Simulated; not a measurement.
# GdTaO3: a trial structure relaxed

The task: take a trial cell of GdTaO3 to zero force and stress.

Computed with an electronic-structure code (DFT PBE, scalar-relativistic, plane waves, PAW, unless a step's input says otherwise).

1 further run of the same task is left out (it didn't finish).

### 1 The structure to begin with

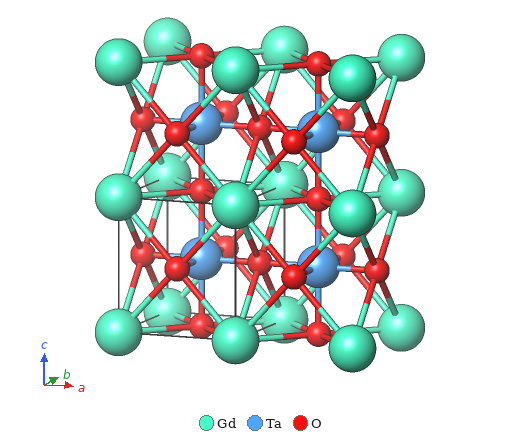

The starting structure, seen slightly off an axis (gadolinium teal, tantalum blue, oxygen red). 2×1×2 cells are drawn. Atoms on the faces are drawn again on the opposite ones.

Coordinates:

```
Gd Ta O
1.0
     3.85752    0.00000    0.00000
     0.00000    3.98196    0.00000
     0.00000    0.00000    4.19201
Gd Ta O
1 1 3
Cartesian
  0.0000 0.0000 0.0000
  1.9288 1.9910 2.0960
  0.0000 1.9910 2.0960
  1.9288 1.9910 0.0000
  1.9288 0.0000 2.0960
```

A structure generator made this guess: species swapped into a database cell of TiPbO3 (Pmmm, No. 47), with Ta on the Ti sites and Gd on the Pb sites. Lengths come from tabulated atomic sizes and are only a guess.

### 2 The guess as it stands, on a coarse mesh

Input file input.yaml:

```yaml
crystal:
  lattice:
    - [3.85752267, 0.0, 0.0]
    - [0.0, 3.98195888, 0.0]
    - [0.0, 0.0, 4.19200718]
  atoms:
    - { symbol: Gd, position: [0.0, 0.0, 0.0], spin: 7.0 }
    - { symbol: Ta, position: [0.5, 0.5, 0.5] }
    - { symbol: O, position: [0.0, 0.5, 0.5] }
    - { symbol: O, position: [0.5, 0.5, 0.0] }
    - { symbol: O, position: [0.5, 0.0, 0.5] }
basis:
  ecutwfc: 420
kpoints:
  mp_grid: { grid: [4, 4, 4] }
hamiltonian:
  xc: pbe
scf:
  occupations: { method: gaussian, width: 0.1 }
  lower_state_search: "off"
output:
  forces: true
  stress: true
  eigenvalues: true
  populations: true
magnetization:
  spin_polarized: true
```

Launch:

```sh
$ dft run input.yaml --threads 1 --pin off --max-ram 2560MiB --backend cpu --events-out ev --progress --plain --runs-dir out
```

Log, cut to the lines that bear on the results:

```text
[...]
SCF converged after 30 iterations
Magnetization: 6.5547 μB (27.7774 up, 21.2226 down)
Absolute magnetization: 6.8704 μB (∫|ρ↑−ρ↓|, with the PAW one-centre terms)
Spin contamination: 0.2196 ħ² per cell (⟨S²⟩ above its minimum at these occupations)
Per-site moments (μB) at R_I (Å): [(6.546724319948706, 1.1434600756917466), (-0.04439848039423938, 0.7956140506875), (-0.01139635031790965, 0.7956140506875), (-0.012376651273873458, 0.8646014808750001), (-0.015832397495295594, 0.8212790190000001)]
Free energy (F): -20971.928074 eV
[...]
E sigma→0 (E₀):  -20971.914411 eV
Entropy (-TS):   -0.027326 eV (-5.465 meV/atom)
Fermi energy:    16.737648 eV
[...]
  atom   2  Ta     0.00000000     0.00000000     0.00000000
  atom   3  O      0.00000000     0.00000000     0.00000000
  atom   4  O      0.00000000     0.00000000     0.00000000
  atom   5  O      0.00000000     0.00000000     0.00000000
[...]
--- Stress (GPa, compression-positive) ---
       16.629636       0.000000       0.000000
        0.000000       8.106012       0.000000
        0.000000       0.000000      -3.590745
  P = ⅓ Tr σ = 7.0483 GPa (70.483 kbar)
--- Band table (eV; the first three rows and the last of 54) ---
[...]
--- Löwdin populations: 5 sites ---
  site symbol       q [e]    m [muB]
     0     Gd     17.1104     6.7189
     1     Ta     11.7770    -0.1179
     2      O      6.6237    -0.0102
     3      O      6.6786    -0.0102
     4      O      6.6548    -0.0147
  spilling = 0.003175 (of n_electrons = 49.000000)
```

Wall time 33 s (1 thread of Intel Xeon at 2.50GHz (Skylake/Cascade Lake), shared host); peak memory 0.44 GiB.

Site by site:

```tsv
atom	moment in the atom's sphere (μB)	Löwdin electrons
Gd1	6.55	17.11
Ta2	-0.04	11.78
O3	-0.01	6.62
O4	-0.01	6.68
O5	-0.02	6.65
```

The Löwdin counts miss 0.16 of the 49 electrons, which the atomic orbitals do not span, so they are no charges.

Read-out: pressure 7.0 GPa, largest force 0.00 eV/Å, gap on this mesh none (metal). A guess like this is first relaxed loosely on the coarse mesh.

(Part 1 of 3 ends here.)
